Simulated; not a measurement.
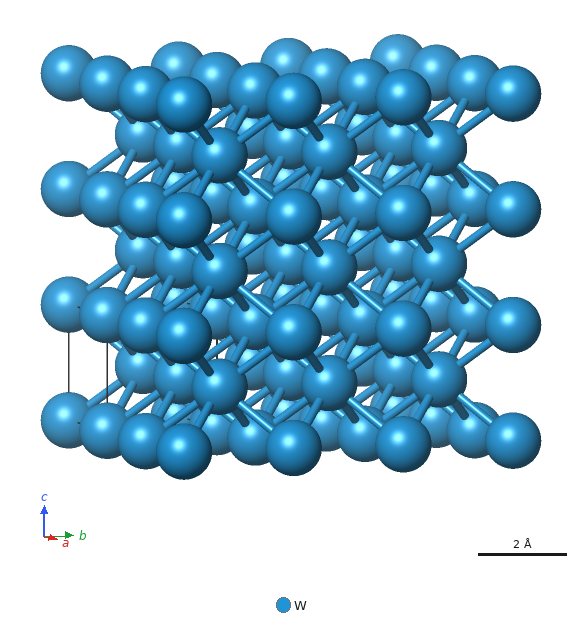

Fig. 1: The structure (ball-and-stick view of the cell 2 times as large as that of the calculation, set on its symmetry axes, repeated 3 × 3 × 3, seen at an oblique angle). An atom can appear more than once, as a periodic image.

# Run report: W, single-point calculation

- system: W (Im-3m, 1 atom in the cell)
- method: DFT, LDA, plane waves, PAW, no spin polarisation

## What the program printed
```
Engine: dft, aarch64-unknown-linux-gnu
Pseudopotentials: kind: paw
Pseudopotential: W, paw, valence charge 14, recommended cutoff 420 eV (normal), W.paw
Functional definition: SPW92
  exchange = slater_x
  correlation = pw_c
Crystal: 1 atoms, lattice volume = 9.242 Å³
Basis set: ecut = 450.3484423711014 eV, 201 PW (Γ)
Bands: 11, of which v1, the nominal top of the filled ones, is band 7 counted from 1 (6 counted from 0)
Symmetry: 48 space group operations
Space group: Im-3m (ITA 229), of the structure as read, at distance tolerance 2.1e-5 Å
k-points: 220 of 6859
Non-local potential: W, projectors of the file, l = 0: 3, l = 1: 2, l = 2: 2, l = 3: 1
PAW form: soft (Blöchl's): semilocal exchange-correlation on the pseudo side does not see the compensation charge
PAW frozen core: W, regenerated for the run's functional, and the local potential with it (the file was generated under x = pbe(κ = 0.804, μ = 0.2195149727645171), c = pbe(β = 0.06672455060314922))
PAW one-centre angular grid: W, 590 points (default); XC on 64 Gauss nodes
Initial density: superposition of atomic densities (neutral atoms: chi_scale 0, normalization atom), corrected by the library's trained network
Initial wavefunctions: pseudopotential atomic-orbital guess
Functional: x = slater, c = lda
SCF iter   1: F=—  HF=-10123.869482 eV  |F-HF|=—  |Δ(HF+E_count)|=         —  Δρ=2.35e-2  dr2=1.43e-2  ethr=1.77e-3  ⟨swp⟩=5.7  Hψ=9424  notcnv=0
preconditioner: auto → none  [metal: Δε(μ)=0.030 eV  Ē_g=15.048 eV  σ=0.080 eV  W_gap=0.09  n_scr=0 (ndim 8)  ℏωp=29.9 eV  f_vac=0.000  D(μ)=0.54/eV (n_scr^D=0)]
SCF iter   2: F=—  HF=-10123.870593 eV  |F-HF|=—  |Δ(HF+E_count)|=   1.11e-3  Δρ=1.16e-2  dr2=3.08e-3  ethr=1.02e-4  ⟨swp⟩=2.0  Hψ=4023  notcnv=0
iter 3 solved again at ethr=4.24e-8 eV; its pass at ethr=2.20e-5 eV (dr2=5.93e-6 eV) is discarded
SCF iter   3: F=—  HF=-10123.871242 eV  |F-HF|=—  |Δ(HF+E_count)|=   6.48e-4  Δρ=4.34e-4  dr2=6.13e-6  ethr=4.24e-8  ⟨swp⟩=3.0  Hψ=8755  notcnv=0
iter 4 did not close the SCF: its close was put off for the readings that it lacked (scf_convergence_deferred on its scf_iter line)
SCF iter   4: F=-10123.871241 eV  HF=-10123.871241 eV  |F-HF|=1.88e-8  |Δ(HF+E_count)|=   6.22e-7  Δρ=7.56e-5  dr2=9.55e-8  ethr=4.24e-8  ⟨swp⟩=3.0  Hψ=5236  notcnv=0
iter 5 did not close the SCF: its close was put off for the readings that it lacked (scf_convergence_deferred on its scf_iter line)
SCF iter   5: F=-10123.871241 eV  HF=-10123.871241 eV  |F-HF|=1.64e-11  |Δ(HF+E_count)|=   2.67e-8  Δρ=1.98e-6  dr2=9.84e-11  ethr=6.82e-10  ⟨swp⟩=2.6  Hψ=4191  notcnv=0
SCF iter   6: F=-10123.871241 eV  HF=-10123.871241 eV  |F-HF|=0.00e0  |Δ(HF+E_count)|=  6.91e-11  Δρ=4.31e-7  dr2=4.15e-12  ethr=1.00e-12  ⟨swp⟩=3.2  Hψ=5445  notcnv=0
the search or the solves at the SCF's close seem to have found levels that the self-consistency loop had missed (the run counts 1). By its estimate they hold under 1e-12 electrons; where the run keeps them, the occupations were computed again with them
SCF 1 converged in 6 iterations: F = -10123.871241 eV  dr2 = 4.15e-12
  Residual-converged pass: ⟨swp⟩=4.0  Hψ=6401  notcnv=0  max |occ|·‖R‖ = 9.9e-9 eV (tolerance 1.0e-8 eV)  dr2=4.20e-12  dr2_onsite=1.05e-12  max |Δocc| = 2.2e-8
  greatest PAW one-centre occupation: 1.000 electrons in one spin orbital (limit 2), on the W atom at site 0 (counted from 0), in its partial waves of l = 0
```

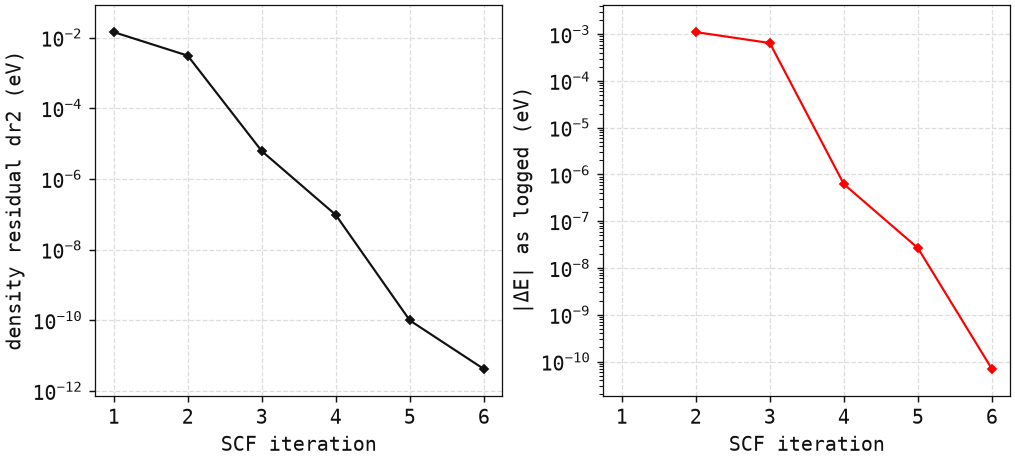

Fig. 2: Convergence of the self-consistent field: density residual dr2 and size of the energy change against the SCF iteration. The residual falls at every step.

```
SCF converged after 6 iterations
Free energy (F): -10123.871241 eV
Harris-Foulkes:  -10123.871241 eV  (|F-HF|=0.00e0)
Internal energy: -10123.860282 eV  (E = F + TS)
E sigma→0 (E₀):  -10123.865762 eV
Entropy (-TS):   -0.010959 eV (-10.959 meV/atom)
Fermi energy:    40.195426 eV
--- Per-component energies (eV) ---
  E_band       = 144.690360
  E_kinetic    = 491.883251
  E_local      = -220.223549  (includes V_loc(G=0)·N_el)
  E_nonlocal   = 14.389985
  E_hartree    = 124.476166
  E_xc         = -277.173911
  E_vxc        = -254.313784  (∫ρ·V_xc dr)
  E_paw        = -8315.164937  (= ΣΔE_a)
  E_vpaw       = -135.997825  (= ΣTr[D̂ρ^β])
  E_aug_tail   = -0.000061  (compensation charges beyond the density's cutoff)
  E_ewald      = -1942.330379
  E_core_change = 0.283153  (= ΣΔE_core)
  E_smearing   = -0.010959  (= −TS)
  E_closure    = 0.000000  (closes the sum)
  Σ components = -10123.871241   (vs F -10123.871241, Δ=0.00e0)
--- Forces (eV/Å), atoms counted from 1 ---
  atom   1  W     -0.00000000     0.00000000    -0.00000000
  max |Σ_I F_I| component: 8.01e-32 eV/Å
--- Stress (GPa, compression-positive) ---
      473.985766       0.000000      -0.000000
        0.000000     473.985766      -0.000000
       -0.000000      -0.000000     473.985766
  P = ⅓ Tr σ = 473.9858 GPa (4739.858 kbar)
--- Band table (eV; the first three rows and the last of 220) ---
  k-point 0: bands = ["-35.0215", "3.7885", "3.7885", "3.7885", "28.2454", "36.9110", "36.9110", "36.9110", "42.9724", "42.9724", "55.2278"]
  k-point 1: bands = ["-34.9917", "3.5754", "3.7297", "3.7846", "28.5378", "36.7316", "36.8859", "37.1840", "42.6128", "42.9566", "55.4910"]
  k-point 2: bands = ["-34.9049", "2.9818", "3.5626", "3.7731", "29.3243", "36.2427", "36.7819", "37.9899", "41.9266", "42.9336", "56.2222"]
  k-point 219: bands = ["-33.0590", "-0.2976", "-0.2574", "-0.2574", "27.8817", "27.9754", "49.1991", "49.1991", "49.6986", "54.2877", "55.3530"]
--- Löwdin populations: 1 site ---
  site symbol       q [e]
     0      W     13.9439
  spilling = 0.004005 (of n_electrons = 14.000000)
```

## File populations.tsv
```
# site	symbol	l	j	q
# orbitals = lowdin
# n_electrons = 14.000000
# spilling = 0.004005
0	W	0_5S	-	1.879008
0	W	0_6S	-	0.660504
0	W	1_5P	-	5.927160
0	W	2_5D	-	5.477264
```

## File rho_z.tsv
```
# z_ang	rho[e/angstrom^3]
# format = dft-planar-average/11
# lattice	-1.322009855	1.322009855	1.322009855
# lattice	1.322009855	-1.322009855	1.322009855
# lattice	1.322009855	1.322009855	-1.322009855
# sites	1
# site	74	0.000000000	0.000000000	0.000000000
0.000000	2.190842e0
0.143112	2.160361e0
0.286224	2.052423e0
0.429335	1.844795e0
0.572447	1.553763e0
0.715559	1.241311e0
0.858671	9.794986e-1
1.001782	8.128537e-1
1.144894	7.564317e-1
1.288006	8.128537e-1
1.431118	9.794986e-1
1.574229	1.241311e0
1.717341	1.553763e0
1.860453	1.844795e0
2.003565	2.052423e0
2.146676	2.160361e0
```

## File v_z.tsv
```
# z_ang	v_es[eV]	v_tot[eV]
# format = dft-planar-average/11
# xc	lda
# density_cutoff_ev	1801.3937694844055
# datasets	W=:simpson_from_first_knot:soft:shift=-1894177
# lattice	-1.322009855	1.322009855	1.322009855
# lattice	1.322009855	-1.322009855	1.322009855
# lattice	1.322009855	1.322009855	-1.322009855
# sites	1
# site	74	0.000000000	0.000000000	0.000000000
0.000000	7.568449e0	-1.241091e1
0.143112	8.186252e0	-1.162289e1
0.286224	9.982879e0	-9.313943e0
0.429335	1.279198e1	-5.677824e0
0.572447	1.632735e1	-1.102394e0
0.715559	2.018025e1	3.830944e0
0.858671	2.380640e1	8.385082e0
1.001782	2.654045e1	1.173966e1
1.144894	2.759742e1	1.301447e1
1.288006	2.654045e1	1.173966e1
1.431118	2.380640e1	8.385082e0
1.574229	2.018025e1	3.830944e0
1.717341	1.632735e1	-1.102394e0
1.860453	1.279198e1	-5.677824e0
2.003565	9.982879e0	-9.313943e0
2.146676	8.186252e0	-1.162289e1
```

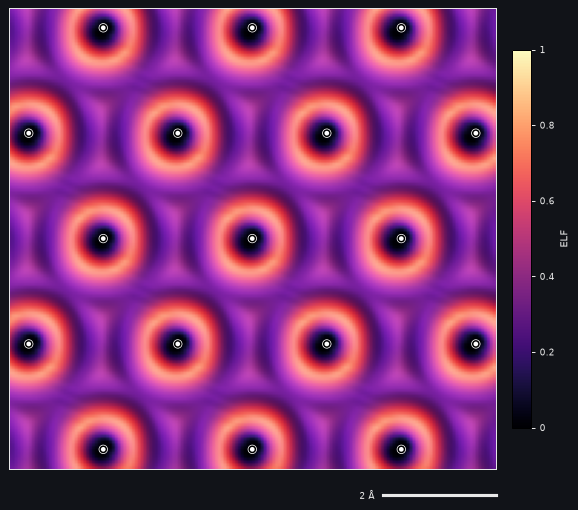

Fig. 3: Electron localisation function on the (11̄0) plane of the conventional cell. Circles mark the nuclei in the plane (W). Atoms in the plane: W. W–W (2.29 Å): the ELF is about 0.25 at the midpoint (no shared electron pair). The strong features right at W lie inside the PAW spheres (semicore, d or f shells) and say nothing about bonding. The fields are those of the smooth PAW valence density.

The run was set up as follows.

## Input
```yaml
crystal:
  lattice:
    - [-1.322009855, 1.322009855, 1.322009855]
    - [1.322009855, -1.322009855, 1.322009855]
    - [1.322009855, 1.322009855, -1.322009855]
  atoms:
    - { symbol: W, position: [0.0, 0.0, 0.0] }
kpoints:
  mp_grid: { grid: [19, 19, 19] }
scf:
  occupations: { method: fermi_dirac, width: 0.08 }
  eigensolver: { kind: davidson }
hamiltonian:
  xc: lda
  pseudopotentials: { kind: paw }
output:
  forces: true
  stress: true
  eigenvalues: true
  populations: true
  write_density: true
  write_potential: true
  elf: true
  volumetric_format: npy
basis:
  ecutwfc: "33.1 Ry"
```

Run as:
```bash
dft run input.yaml --threads 1 --pin off --max-ram 2048MiB --backend cpu --events-out ev --progress --plain --runs-dir out
```

## Results in brief

```csv
quantity,value
outcome,converged
space group (tolerance 0.01 Å),Im-3m (229)
electrons treated,14
free energy,−10123.8712 eV
Fermi energy,40.195 eV
pressure,473.99 GPa
largest force (length of the vector),under 0.001 eV/Å
hardware,"1 thread of Arm Neoverse V1, 24 GiB of memory available, shared host"
wall time,2.7 s
peak memory,0.27 GiB
```

## Notes

Settings chosen away from the usual ones: scf.eigensolver.kind = "davidson", basis.ecutwfc = "33.1 Ry", hamiltonian.xc = "lda". Spin–orbit coupling is left out, which matters for W. The cell is under a pressure of 474 GPa at this level, so it is not at its equilibrium volume.
